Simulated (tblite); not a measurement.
Geometry relaxation of C₄H₁₂N₂Si (charge +1) (part 1 of 4)

- system: C₄H₁₂N₂Si, charge +1, multiplicity 2
- method: GFN2-xTB geometry optimisation, gas phase (tblite 0.8.0)

It belongs to a series of runs on one base structure; here: electron removed.

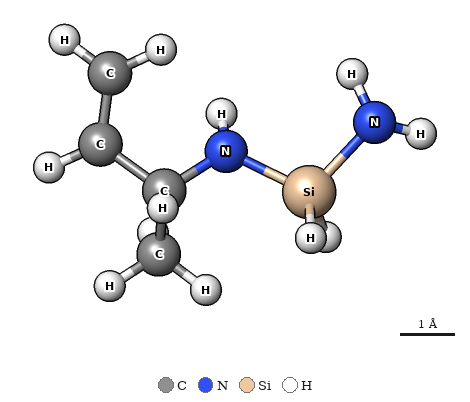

Fig. 1: The starting structure (ball-and-stick view, seen on its broad side). Bond lengths as drawn: C–C 1.34 to 1.54 Å, C–H 1.08 to 1.12 Å, C–N 1.41 Å, H–N 1.02 to 1.05 Å, H–Si 1.47 Å and N–Si 1.74 to 1.79 Å.

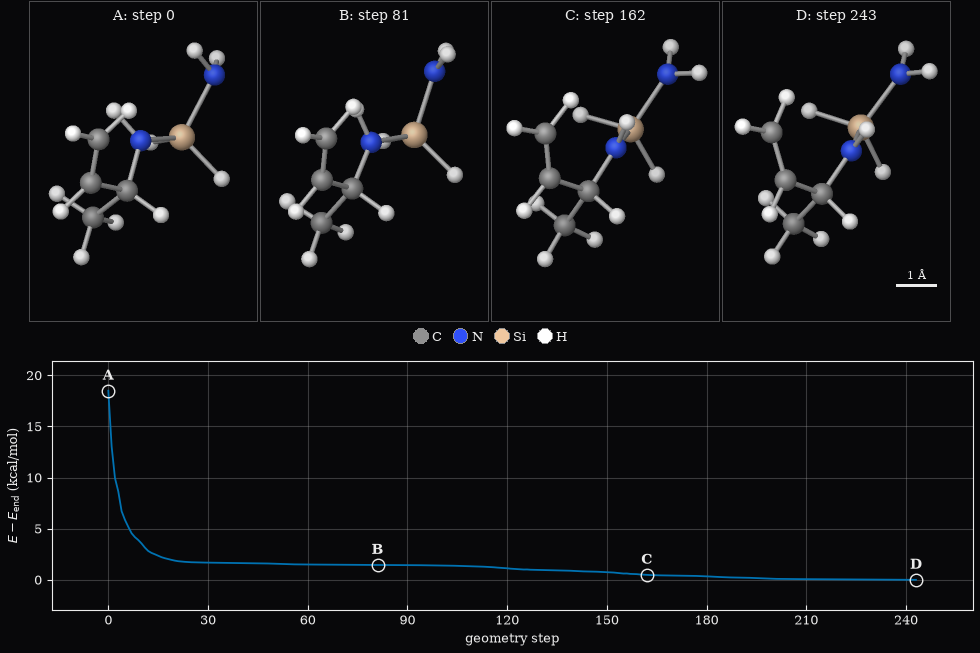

Fig. 2: Frames of the relaxation (ball-and-stick view, seen at a tilt) above the curves, on which the letters mark them (steps are counted from 0).

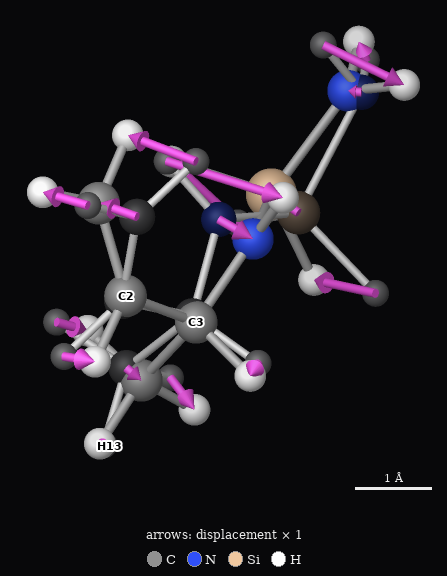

Fig. 3: Start (faint) and end (solid) with the displacements as pink arrows, at true length (ball-and-stick view, seen at a tilt). The two geometries are laid on each other by the best rigid fit. The energy falls by 18.5 kcal/mol in 243 geometry steps. The largest force component goes from 2.1 to 0.006 eV/Å. H15 moves most after the best rigid fit: 1.75 Å. Largest moves by element: H 1.75 Å, C 0.62 Å, N 0.53 Å, Si 0.46 Å. Distances before and after: Si6–N7 1.793 → 1.704 Å, N7–H18 1.049 → 1.008 Å, C4–H13 1.115 → 1.086 Å, N5–H15 1.036 → 1.012 Å. Among the angles that change: Si6–N7–H18 108.7° → 124.7°, C3–N5–Si6 117.9° → 130.4°, C1–C2–C3 116.2° → 125.7°. (Atoms are counted from 1 in the order of the input.)

These pictures come from the run below.

### Input file
```
{"job": {"kind": "relax", "xc": "GFN2-xTB", "basis": "xTB"}, "charge": 1, "multiplicity": 2}
C     -1.364800     1.569000     1.516400
C     -1.836800     0.508700     0.841400
C     -0.813000    -0.486600     0.366300
C     -1.366300    -0.999600    -0.975800
N      0.371200     0.228800     0.090700
Si     1.740900    -0.661700    -0.512100
N      3.218700     0.261200    -0.089100
H     -2.088900     2.282100     1.870400
H     -0.299700     1.720300     1.702500
H     -2.903600     0.358200     0.675600
H     -0.685200    -1.299900     1.098000
H     -0.640300    -1.693900    -1.446500
H     -2.310600    -1.562800    -0.789200
H     -1.602100    -0.121700    -1.615900
H      0.276300     1.223000    -0.183700
H      1.842900    -2.006700     0.072200
H      1.614500    -0.809900    -1.964100
H      2.940500     1.234800     0.183300
H      3.896300     0.265900    -0.847900
```

The first line tells a small driver script what to run in tblite; the rest is the geometry in Å.

Launched with:
```bash
OMP_NUM_THREADS=1 python <driver script> task.json out
```

### Output
```
step      E/eV     max force
  0    -592.52626    2.264
  1    -592.76280    1.236
  2    -592.89626    0.965
  3    -592.95325    0.768
  4    -593.03695    0.559
  5    -593.07356    0.467
  6    -593.10307    0.406
  7    -593.13047    0.334
  8    -593.14700    0.342
  9    -593.15905    0.330
 10    -593.17389    0.320
 11    -593.19131    0.399
 12    -593.20562    0.308
 13    -593.21388    0.190
 14    -593.21964    0.199
 15    -593.22602    0.222
 16    -593.23197    0.215
 17    -593.23630    0.132
 18    -593.23989    0.131
 19    -593.24338    0.168
 20    -593.24657    0.202
 21    -593.24901    0.145
 22    -593.25055    0.085
 23    -593.25170    0.090
 24    -593.25274    0.094
 25    -593.25341    0.068
 26    -593.25387    0.039
 27    -593.25423    0.048
 28    -593.25457    0.045
 29    -593.25483    0.041
 30    -593.25502    0.035
 31    -593.25519    0.030
 32    -593.25539    0.043
 33    -593.25559    0.037
 34    -593.25578    0.035
 35    -593.25596    0.031
 36    -593.25613    0.035
 37    -593.25628    0.035
 38    -593.25642    0.031
 39    -593.25657    0.033
 40    -593.25675    0.029
 41    -593.25694    0.031
 42    -593.25712    0.036
 43    -593.25733    0.037
 44    -593.25759    0.041
 45    -593.25789    0.046
 46    -593.25819    0.038
 47    -593.25846    0.040
 48    -593.25876    0.046
 49    -593.25925    0.062
 50    -593.25989    0.081
 51    -593.26046    0.069
 52    -593.26030    0.217
 53    -593.26117    0.038
 54    -593.26142    0.033
 55    -593.26213    0.053
 56    -593.26239    0.037
 57    -593.26259    0.026
 58    -593.26273    0.026
 59    -593.26289    0.032
 60    -593.26306    0.031
 61    -593.26316    0.025
 62    -593.26324    0.020
 63    -593.26331    0.019
 64    -593.26343    0.024
 65    -593.26352    0.022
 66    -593.26361    0.025
 67    -593.26370    0.031
 68    -593.26383    0.036
 69    -593.26400    0.032
 70    -593.26414    0.027
 71    -593.26423    0.018
 72    -593.26428    0.018
 73    -593.26432    0.018
 74    -593.26437    0.020
 75    -593.26446    0.023
 76    -593.26455    0.026
 77    -593.26466    0.027
 78    -593.26480    0.028
 79    -593.26493    0.022
 80    -593.26502    0.023
 81    -593.26508    0.025
 82    -593.26514    0.023
 83    -593.26522    0.024
 84    -593.26532    0.023
 85    -593.26541    0.024
 86    -593.26546    0.014
 87    -593.26549    0.013
 88    -593.26552    0.013
 89    -593.26557    0.015
 90    -593.26563    0.031
 91    -593.26573    0.031
 92    -593.26584    0.028
 93    -593.26594    0.030
 94    -593.26607    0.030
 95    -593.26625    0.044
 96    -593.26648    0.061
 97    -593.26670    0.048
 98    -593.26686    0.047
 99    -593.26697    0.036
100    -593.26710    0.039
101    -593.26729    0.047
102    -593.26750    0.042
103    -593.26783    0.047
104    -593.26826    0.052
105    -593.26867    0.058
106    -593.26906    0.055
107    -593.26942    0.052
108    -593.26988    0.073
109    -593.27035    0.077
110    -593.27089    0.057
111    -593.27135    0.049
112    -593.27167    0.052
113    -593.27235    0.087
114    -593.27307    0.078
115    -593.27388    0.137
116    -593.27477    0.092
117    -593.27609    0.088
118    -593.27693    0.070
119    -593.27786    0.097
120    -593.27906    0.122
121    -593.28064    0.100
122    -593.28167    0.084
123    -593.28256    0.082
124    -593.28343    0.069
125    -593.28432    0.056
126    -593.28408    0.126
127    -593.28515    0.158
128    -593.28547    0.038
129    -593.28577    0.031
130    -593.28619    0.059
131    -593.28649    0.051
132    -593.28698    0.038
133    -593.28737    0.041
134    -593.28771    0.039
135    -593.28794    0.035
136    -593.28823    0.036
137    -593.28856    0.049
138    -593.28892    0.079
139    -593.28942    0.093
140    -593.29018    0.088
141    -593.29115    0.075
142    -593.29179    0.078
143    -593.29226    0.045
144    -593.29251    0.055
145    -593.29274    0.031
146    -593.29313    0.045
147    -593.29360    0.077
148    -593.29420    0.074
149    -593.29491    0.071
150    -593.29577    0.065
151    -593.29629    0.067
152    -593.29704    0.076
153    -593.29843    0.141
154    -593.29976    0.105
155    -593.30133    0.114
156    -593.30107    0.215
157    -593.30277    0.079
158    -593.30312    0.052
159    -593.30385    0.054
160    -593.30527    0.104
161    -593.30616    0.104
162    -593.30699    0.065
163    -593.30778    0.062
164    -593.30834    0.051
165    -593.30873    0.047
166    -593.30902    0.032
167    -593.30921    0.032
168    -593.30941    0.038
169    -593.30960    0.040
170    -593.30981    0.035
171    -593.31001    0.033
172    -593.31019    0.036
173    -593.31038    0.038
174    -593.31059    0.051
175    -593.31085    0.042
176    -593.31116    0.070
177    -593.31154    0.071
178    -593.31203    0.041
179    -593.31249    0.047
180    -593.31317    0.061
181    -593.31393    0.072
182    -593.31476    0.074
183    -593.31544    0.057
184    -593.31608    0.098
185    -593.31671    0.069
186    -593.31729    0.063
187    -593.31777    0.049
188    -593.31803    0.044
189    -593.31830    0.039
190    -593.31861    0.030
191    -593.31880    0.041
192    -593.31911    0.039
193    -593.31950    0.048
194    -593.32008    0.060
195    -593.32082    0.064
196    -593.32151    0.059
197    -593.32204    0.108
198    -593.32277    0.059
199    -593.32336    0.048
200    -593.32372    0.065
201    -593.32396    0.067
202    -593.32416    0.030
203    -593.32432    0.023
204    -593.32448    0.024
205    -593.32458    0.029
206    -593.32471    0.034
207    -593.32483    0.037
208    -593.32496    0.034
209    -593.32506    0.025
210    -593.32516    0.033
211    -593.32524    0.026
212    -593.32532    0.019
213    -593.32541    0.018
214    -593.32549    0.020
215    -593.32557    0.027
216    -593.32566    0.028
217    -593.32576    0.022
218    -593.32587    0.026
219    -593.32596    0.024
220    -593.32606    0.023
221    -593.32615    0.026
222    -593.32626    0.028
223    -593.32639    0.026
224    -593.32652    0.031
225    -593.32663    0.032
226    -593.32679    0.039
227    -593.32697    0.026
228    -593.32707    0.095
229    -593.32725    0.027
230    -593.32735    0.019
231    -593.32752    0.048
232    -593.32760    0.046
233    -593.32772    0.038
234    -593.32779    0.025
235    -593.32787    0.019
236    -593.32791    0.013
237    -593.32793    0.022
238    -593.32795    0.012
239    -593.32796    0.011
240    -593.32797    0.018
241    -593.32798    0.018
242    -593.32800    0.013
243    -593.32801    0.007
```

### Trajectory as extended XYZ (Å, eV, eV/Å), 43 of the 244 frames kept, from step=0 to step=243
```
19
Properties=species:S:1:pos:R:3:forces:R:3 step=0 energy=-592.52626
C    -1.3648    1.5690    1.5164   -0.7470  -0.0400  -0.2420
C    -1.8368    0.5087    0.8414    0.5150   0.3050   0.9140
C    -0.8130   -0.4866    0.3663   -1.2150   0.9790  -0.3180
C    -1.3663   -0.9996   -0.9758   -0.7250  -0.8660  -0.4960
N     0.3712    0.2288    0.0907    1.1080  -0.2050  -0.6170
Si    1.7409   -0.6617   -0.5121    1.8680   0.0080   0.6350
N     3.2187    0.2612   -0.0891   -2.1070   0.5000  -0.6590
H    -2.0889    2.2821    1.8704    0.2650   0.2470   0.1870
H    -0.2997    1.7203    1.7025   -0.6460  -0.0090   0.2000
H    -2.9036    0.3582    0.6756    0.4870  -0.0770   0.0930
H    -0.6852   -1.2999    1.0980    0.2120   0.1860  -0.3600
H    -0.6403   -1.6939   -1.4465   -0.5370   0.5680   0.1380
H    -2.3106   -1.5628   -0.7892    0.6480   0.4250  -0.1670
H    -1.6021   -0.1217   -1.6159    0.2980  -0.7800   0.2530
H     0.2763    1.2230   -0.1837   -0.2120  -0.9180   0.2870
H     1.8429   -2.0067    0.0722   -0.0800   0.3240   0.0670
H     1.6145   -0.8099   -1.9641   -0.0910   0.2170  -0.1880
H     2.9405    1.2348    0.1833    0.9030  -1.0310  -0.2510
H     3.8963    0.2659   -0.8479    0.0580   0.1670   0.5250
19
Properties=species:S:1:pos:R:3:forces:R:3 step=6 energy=-593.10307
C    -1.4211    1.6206    1.5433    0.0420  -0.0530   0.0900
C    -1.8147    0.5276    0.8959   -0.0590   0.2650  -0.0920
C    -0.8403   -0.4400    0.3195   -0.1930  -0.0950   0.0280
C    -1.4083   -1.0317   -0.9845   -0.1460  -0.0540  -0.2800
N     0.4056    0.1400    0.0163   -0.0320   0.1320   0.0040
Si    1.8132   -0.7215   -0.5350    0.3060   0.1470   0.1370
N     3.1239    0.3231   -0.1948    0.0530   0.1250  -0.1270
H    -2.0939    2.3671    1.9255   -0.0370  -0.0850   0.0110
H    -0.3716    1.7451    1.7523    0.0470   0.2420   0.1410
H    -2.8568    0.3326    0.7034   -0.0770  -0.0670   0.0850
H    -0.6724   -1.2570    1.0171   -0.0690  -0.3480   0.1970
H    -0.6757   -1.6792   -1.4554   -0.1140  -0.1670   0.0770
H    -2.3283   -1.5739   -0.7966   -0.0150  -0.0110   0.0020
H    -1.5920   -0.1940   -1.6510   -0.1740  -0.0420  -0.1370
H     0.2906    1.1267   -0.1524    0.2980   0.2540  -0.0330
H     1.8460   -2.0171    0.1216    0.0750  -0.0060   0.0760
H     1.6025   -0.7780   -1.9763    0.0030  -0.0650  -0.3400
H     3.0347    1.2425    0.2164    0.0170  -0.1480   0.0320
H     3.9488    0.2762   -0.7728    0.0740  -0.0260   0.1310
19
Properties=species:S:1:pos:R:3:forces:R:3 step=12 energy=-593.20562
C    -1.4254    1.6341    1.5778    0.0090   0.0820   0.0360
C    -1.8070    0.5570    0.8946    0.0640  -0.1300  -0.0480
C    -0.8600   -0.4331    0.2870    0.0170   0.1380  -0.0680
C    -1.4554   -1.0479   -1.0115   -0.0680  -0.0840   0.0000
N     0.4113    0.1222   -0.0190    0.0200  -0.0020   0.0210
Si    1.8550   -0.7150   -0.5628   -0.1720   0.1370  -0.2160
N     3.1262    0.3815   -0.2842    0.0490   0.0190   0.0340
H    -2.1244    2.3552    1.9606   -0.1660  -0.0900   0.0450
H    -0.3965    1.8484    1.8224    0.0580  -0.0760  -0.1190
H    -2.8572    0.3295    0.7540    0.1020   0.0920   0.0060
H    -0.7286   -1.2830    0.9836    0.0080   0.1760  -0.1130
H    -0.7442   -1.7446   -1.4413    0.0210  -0.0180  -0.0380
H    -2.3716   -1.5883   -0.8046   -0.0980   0.0360   0.1370
H    -1.6632   -0.2552   -1.7254    0.0350   0.0090   0.0180
H     0.4051    1.1306   -0.1316   -0.1040  -0.1090   0.1310
H     1.8905   -1.9802    0.1510    0.0810  -0.0770   0.0440
H     1.6216   -0.7978   -2.0228    0.0900  -0.0880   0.0900
H     3.0801    1.2228    0.2640   -0.0330   0.0370   0.0870
H     4.0339    0.2729   -0.6992    0.0900  -0.0530  -0.0480
19
Properties=species:S:1:pos:R:3:forces:R:3 step=17 energy=-593.23630
C    -1.4245    1.6400    1.5871   -0.0270  -0.0460  -0.0420
C    -1.7913    0.5659    0.8893   -0.0490   0.0640  -0.0570
C    -0.8648   -0.4132    0.2529    0.0480  -0.0320   0.0350
C    -1.4809   -1.0635   -1.0181    0.0310   0.0730   0.0460
N     0.4159    0.1222   -0.0261    0.0050   0.0280  -0.1290
Si    1.8584   -0.6936   -0.5904    0.0650  -0.1010   0.0150
N     3.1384    0.3981   -0.3047   -0.0230  -0.0080   0.0180
H    -2.1697    2.3094    1.9817    0.0820  -0.0070   0.0790
H    -0.3931    1.8675    1.8101   -0.0520   0.0430  -0.0190
H    -2.8410    0.3510    0.7687   -0.0830  -0.0470  -0.0490
H    -0.7466   -1.2547    0.9533    0.0540  -0.0450   0.0550
H    -0.7738   -1.7723   -1.4412   -0.0990  -0.0030   0.0120
H    -2.4053   -1.5781   -0.7699    0.0500   0.0440   0.0160
H    -1.6825   -0.2785   -1.7426   -0.0190  -0.0340  -0.0310
H     0.4171    1.1314   -0.0850   -0.0230   0.0600   0.0950
H     1.9292   -1.9543    0.1516    0.0230   0.0500  -0.0330
H     1.6543   -0.8367   -2.0379    0.0380  -0.0400  -0.0340
H     3.0866    1.2078    0.2929    0.0660  -0.0310  -0.0140
H     4.0639    0.2609   -0.6794   -0.0890   0.0310   0.0380
19
Properties=species:S:1:pos:R:3:forces:R:3 step=23 energy=-593.25170
C    -1.4340    1.6382    1.5842   -0.0060  -0.0040   0.0150
C    -1.7948    0.5730    0.8713   -0.0050   0.0140   0.0470
C    -0.8587   -0.4030    0.2367   -0.0520  -0.0200  -0.0320
C    -1.4934   -1.0611   -1.0148   -0.0230  -0.0320  -0.0340
N     0.4169    0.1304   -0.0650   -0.0200   0.0080   0.0210
Si    1.8659   -0.6915   -0.6117    0.0200  -0.0090   0.0700
N     3.1365    0.4070   -0.3109    0.0090  -0.0020   0.0150
H    -2.1750    2.2838    2.0218    0.0100   0.0190   0.0020
H    -0.4062    1.8904    1.7946   -0.0040  -0.0060  -0.0160
H    -2.8458    0.3486    0.7583    0.0170  -0.0490  -0.0390
H    -0.7360   -1.2405    0.9469    0.0420   0.0240   0.0010
H    -0.8156   -1.7946   -1.4384    0.0130  -0.0310   0.0050
H    -2.4182   -1.5567   -0.7391   -0.0370   0.0100   0.0050
H    -1.6989   -0.2974   -1.7603    0.0000   0.0200   0.0190
H     0.4247    1.1407   -0.0275    0.0790   0.0440   0.0000
H     1.9605   -1.9387    0.1512   -0.0260   0.0290  -0.0200
H     1.6887   -0.8737   -2.0551    0.0120  -0.0130  -0.0410
H     3.1067    1.1954    0.3144   -0.0160  -0.0020   0.0170
H     4.0670    0.2590   -0.6637   -0.0140   0.0010  -0.0340
```

The GFN2-xTB geometry optimisation behind this (19 atoms in its input) took 2.5 s of wall time on one thread of AMD EPYC 7B13, with a peak memory of 0.18 GiB. The host was shared with other jobs, which can slow a run.
